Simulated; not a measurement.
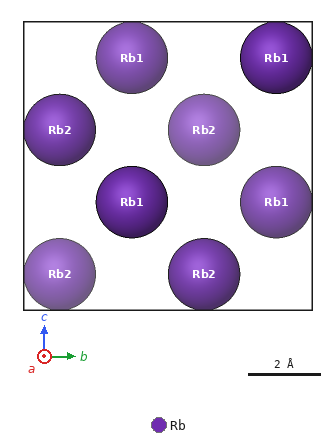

The structure (spheres-only view of the cell 4 times as large as that of the calculation, set on its symmetry axes, along the a axis; atoms are numbered from 1 in the order of the input). An atom can appear more than once, as a periodic image.

Rb: single-point calculation

- system: Rb (2 atoms in the cell)
- method: DFT, PBEsol, all-electron PAW with datasets made for the crystal, scalar-relativistic, no spin polarisation

Its volume is 0.50 times that of the source entry. It belongs to a series of runs on one base structure; here: volume scaled by 0.5, crystal datasets. Figures and captions count atoms from 1; the log counts them from 0 in places.

**Input file**
```yaml
crystal:
  lattice:
    - [0.0, 4.0220332306, 4.0220332306]
    - [4.0220332306, 0.0, 4.0220332306]
    - [4.0220332306, 4.0220332306, 0.0]
  atoms:
    - { symbol: Rb, position: [-0.125, -0.125, -0.125] }
    - { symbol: Rb, position: [0.125, 0.125, 0.125] }
kpoints:
  mp_grid: { grid: [8, 8, 8] }
scf:
  occupations: { method: fermi_dirac, width: 0.05 }
hamiltonian:
  xc: pbesol
  pseudopotentials: { kind: all_electron, datasets: crystal }
output:
  forces: true
  stress: true
  eigenvalues: true
```

Launch command:
```bash
dft run input.yaml --threads 1 --pin off --max-ram 2048MiB --backend cpu --events-out ev --progress --plain --runs-dir out
```

**Log**
```
hamiltonian.pseudopotentials.datasets: crystal makes datasets for this crystal and solves the spheres of its atoms anew in each pass: cutoff 200.0 eV, the density's 800.0 eV; recipe cc9758b759e3.33, for an error of 0.50 meV an atom under PBE, 1.0 meV for the cell; an energy difference from a run of another recipe may be off by several times the error for the cell, under r2SCAN by more, where some 0.1 meV an atom stays at smaller errors; Rb in spheres of 1.376 Å, 9 of its electrons in bands
Engine: dft, aarch64-unknown-linux-gnu
Pseudopotentials: kind: all_electron
Pseudopotential: Rb, paw, valence charge 9, recommended cutoff 200 eV (normal), crystal/all_electron/pbesol/scalar/gaussian/Rb, Koelling and Harmon's equation, gaussian nucleus
Functional definition: PBEsol
  exchange = pbesol_x
  correlation = pbesol_c
Crystal: 2 atoms, lattice volume = 130.127 Å³
Basis set: ecut = 200 eV, 869 PW (Γ), exchange–correlation on 54×54×54 points (8 copies of the dense FFT grid, shifted against one another)
Bands: 13, of which v1, the nominal top of the filled ones, is band 9 counted from 1 (8 counted from 0)
Symmetry: 48 space group operations
Space group: Fd-3m (ITA 227), of the structure as read, at distance tolerance 5.1e-5 Å
k-points: 29 of 512
Non-local potential: Rb, projectors of the file, l = 0: 2, l = 1: 2, l = 2: 2
PAW form: soft (Blöchl's): semilocal exchange-correlation on the pseudo side does not see the compensation charge
PAW one-centre angular grid: Rb, 110 points (default); XC on its mesh's 1897 points in the sphere
Initial density: superposition of atomic densities (neutral atoms: chi_scale 0, normalization atom)
Initial wavefunctions: pseudopotential atomic-orbital guess
Functional: x = pbesol(κ = 0.804, μ = 0.12345679012345678), c = pbesol(β = 0.046)
iter 1 solved again at ethr=1.20e-3 eV; its pass at ethr=1.00e-1 eV (dr2=2.16e-1 eV) is discarded
SCF iter   1: F=—  HF=-162143.533856 eV  |F-HF|=—  |Δ(HF+E_count)|=         —  Δρ=6.85e-3  dr2=2.21e-1  ethr=1.20e-3  ⟨swp⟩=6.7  Hψ=2541  notcnv=1
preconditioner: auto → Kerker (q_TF=auto, 1.962 Å⁻¹)  [metal: Δε(μ)=0.100 eV  Ē_g=2.417 eV  σ=0.050 eV  W_gap=0.44  n_scr=14 (ndim 8)  ℏωp=4.6 eV  f_vac=0.000  D(μ)=2.06/eV (n_scr^D=14)]
SCF iter   2: F=—  HF=-162143.489508 eV  |F-HF|=—  |Δ(HF+E_count)|=   4.43e-2  Δρ=4.58e-3  dr2=1.22e-1  ethr=1.20e-3  ⟨swp⟩=2.1  Hψ=757  notcnv=0  defer=1
SCF iter   3: F=—  HF=-162143.449314 eV  |F-HF|=—  |Δ(HF+E_count)|=   4.02e-2  Δρ=2.12e-3  dr2=1.59e-2  ethr=6.79e-4  ⟨swp⟩=3.4  Hψ=943  notcnv=0  defer=5
iter 4 solved again at ethr=5.07e-6 eV; its pass at ethr=8.82e-5 eV (dr2=9.12e-4 eV) is discarded
SCF iter   4: F=—  HF=-162143.446197 eV  |F-HF|=—  |Δ(HF+E_count)|=   3.12e-3  Δρ=5.75e-4  dr2=8.85e-4  ethr=5.07e-6  ⟨swp⟩=2.6  Hψ=1704  notcnv=0  defer=2
SCF iter   5: F=—  HF=-162143.446231 eV  |F-HF|=—  |Δ(HF+E_count)|=   3.42e-5  Δρ=2.06e-4  dr2=9.68e-5  ethr=4.92e-6  ⟨swp⟩=2.7  Hψ=712  notcnv=0  defer=4
SCF iter   6: F=—  HF=-162143.446264 eV  |F-HF|=—  |Δ(HF+E_count)|=   3.26e-5  Δρ=3.65e-5  dr2=2.98e-6  ethr=5.38e-7  ⟨swp⟩=2.6  Hψ=694  notcnv=0  defer=1
SCF iter   7: F=—  HF=-162143.446265 eV  |F-HF|=—  |Δ(HF+E_count)|=   1.61e-6  Δρ=1.12e-5  dr2=2.19e-7  ethr=1.65e-8  ⟨swp⟩=3.4  Hψ=808  notcnv=0  defer=1
SCF iter   8: F=-162143.446265 eV  HF=-162143.446265 eV  |F-HF|=8.15e-9  |Δ(HF+E_count)|=   2.17e-7  Δρ=2.09e-6  dr2=6.89e-9  ethr=1.22e-9  ⟨swp⟩=3.2  Hψ=706  notcnv=0  defer=1
SCF 1 converged in 8 iterations: F = -162143.446267 eV  dr2 = 6.89e-9
  Residual-converged pass: ⟨swp⟩=4.4  Hψ=879  notcnv=0  max |occ|·‖R‖ = 5.2e-6 eV (tolerance 5.3e-6 eV)  dr2=6.93e-9  dr2_onsite=5.13e-10  max |Δocc| = 1.4e-8
  greatest PAW one-centre occupation: 0.972 electrons in one spin orbital (limit 2), on the Rb atom at site 1 (counted from 0), in its partial waves of l = 0
```

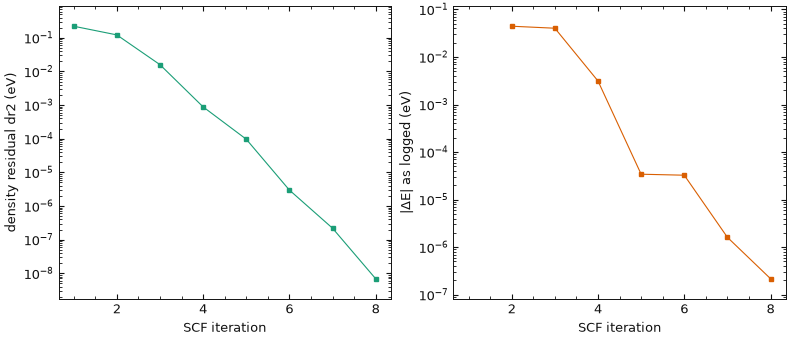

Convergence of the self-consistent field: density residual dr2 and size of the energy change against the SCF iteration. The residual falls at every step.

```
SCF converged after 8 iterations
Free energy (F): -162143.446267 eV
Harris-Foulkes:  -162143.446267 eV  (|F-HF|=8.15e-9)
Internal energy: -162143.429744 eV  (E = F + TS)
E sigma→0 (E₀):  -162143.438006 eV
Entropy (-TS):   -0.016523 eV (-8.262 meV/atom)
Past the cutoff: the bands carry plane waves up to 1.75 times it, of which those up to 1.5 times it add -0.000396 eV an atom, each by itself; the spheres take 0.000205 eV an atom off the energy for waves past 1.75 times it
By the cutoff:   a pressure is off by up to 0.005 GPa (1.2 times the spheres' own share and the shells' term, over an atom's volume, and 0.004 GPa: a bound that held against runs at twice the plane waves)
Past the cutoffs: a stress includes 0.0002 GPa for waves and charges beyond them, in addition to the slope of what the spheres take
In the spheres:  the bands' charges fall short by 9.6e-7 e at most (sound up to 1e-3)
Fermi energy:    4.412351 eV
--- Per-component energies (eV) ---
  E_band       = -203.899915
  E_kinetic    = 290.567182
  E_local      = -983.618271  (includes V_loc(G=0)·N_el)
  E_nonlocal   = 54.782557
  E_hartree    = 415.821380
  E_xc         = -163.938209
  E_vxc        = -212.807150  (∫ρ·V_xc dr)
  E_paw        = -162713.845553  (= ΣΔE_a)
  E_vpaw       = -1922.341009  (= ΣTr[D̂ρ^β])
  E_ewald      = -781.073426
  E_smearing   = -0.016523  (= −TS)
  E_closure    = 1737.874597  (closes the sum)
  Σ components = -162143.446267   (vs F -162143.446267, Δ=0.00e0)
  The terms above E_closure are by the made datasets' own strengths, without shells solved beside the bands.
--- Forces (eV/Å), atoms counted from 1 ---
  atom   1  Rb     0.00000000     0.00000000    -0.00000000
  atom   2  Rb     0.00000000    -0.00000000     0.00000000
  max |Σ_I F_I| component: 1.50e-17 eV/Å
--- Stress (GPa, compression-positive) ---
        2.144006       0.000000       0.000000
        0.000000       2.144006       0.000000
        0.000000       0.000000       2.144006
  P = ⅓ Tr σ = 2.1440 GPa (21.440 kbar)
--- Band table (eV; the first three rows and the last of 29) ---
  k-point 0: bands = ["-25.2197", "-24.9838", "-9.5049", "-9.5049", "-9.5049", "-8.9478", "-8.9478", "-8.9478", "2.0451", "6.4601", "6.4601"]
  k-point 1: bands = ["-25.2131", "-24.9906", "-9.5171", "-9.5171", "-9.5086", "-8.9480", "-8.9347", "-8.9347", "2.1959", "6.2840", "6.2840"]
  k-point 2: bands = ["-25.1953", "-25.0089", "-9.5446", "-9.5446", "-9.5189", "-8.9466", "-8.9053", "-8.9053", "2.6244", "5.9271", "6.1055"]
  k-point 28: bands = ["-25.1027", "-25.1027", "-9.6608", "-9.6608", "-9.2369", "-9.2369", "-8.7897", "-8.7897", "4.5905", "4.5905", "5.5179"]
```

**Results in brief**

- outcome: converged
- space group (tolerance 0.01 Å): Fd-3m (227)
- electrons in bands (core shells apart): 18
- free energy: −162143.4463 eV
- Fermi energy: 4.412 eV
- pressure: 2.14 GPa
- largest force (length of the vector): under 0.001 eV/Å
- hardware: 1 thread of Arm Neoverse V1, 112 GiB of memory available, shared host
- wall time: 4.5 s
- peak memory: 0.32 GiB
